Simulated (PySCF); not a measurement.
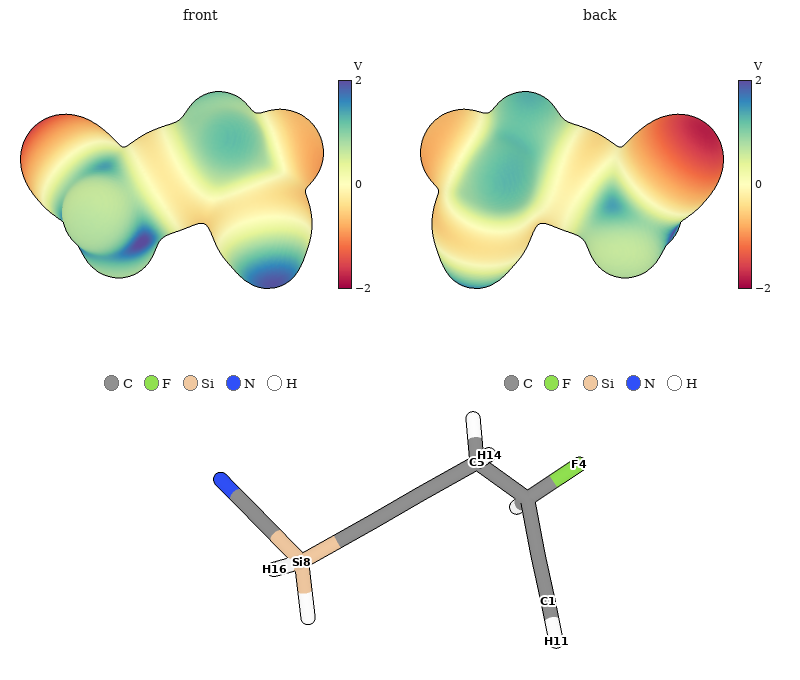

*C$_{7}$H$_{6}$FNSi (SMILES C#C[C@H](F)CC#C[SiH2]C#N). The molecular electrostatic potential painted on the density surface at 0.002 e/bohr³, seen from the front and from behind; red is negative and blue positive. The bare structure is drawn below in the same view.*

Geometry: GFN2-xTB.

These are results of PBE0/pcSseg-1, SCF density, gas phase, non-relativistic (PySCF), not measurements.

| atom | x (Å) | y (Å) | z (Å) |
| --- | --- | --- | --- |
| C | 3.0532 | -1.1451 | -0.5302 |
| C | 2.4520 | -0.1332 | -0.7443 |
| C | 1.7615 | 1.1242 | -0.9698 |
| F | 2.6827 | 2.1431 | -1.1516 |
| C | 0.8607 | 1.4919 | 0.2216 |
| C | -0.1950 | 0.5180 | 0.3860 |
| C | -1.0709 | -0.3023 | 0.4969 |
| Si | -2.4179 | -1.5432 | 0.6965 |
| C | -3.9970 | -0.5685 | 0.4600 |
| N | -4.9661 | 0.0250 | 0.3178 |
| H | 3.5645 | -2.0447 | -0.3576 |
| H | 1.1765 | 1.0714 | -1.8999 |
| H | 0.4271 | 2.4805 | 0.0422 |
| H | 1.4684 | 1.5360 | 1.1306 |
| H | -2.3638 | -2.5541 | -0.3610 |
| H | -2.4435 | -2.0900 | 2.0540 |

> Which sites attract a positive test charge, and which a negative one?

A positive charge is drawn to the negative regions and a negative charge to the positive ones. The most negative region (about −1.7 V) lies over N10, the most positive (about +1.9 V) over Si8 and H11. N10 is a likely acceptor of a hydrogen bond.

> What dipole moment does the calculation give?

Its dipole moment is 3.78 D.

The PBE0/pcSseg-1 NMR shielding run behind this (16 atoms in its input) took 87 s on one thread of Arm Neoverse N1, with a peak memory of 0.91 GiB. The host was shared with other jobs, which can slow a run.
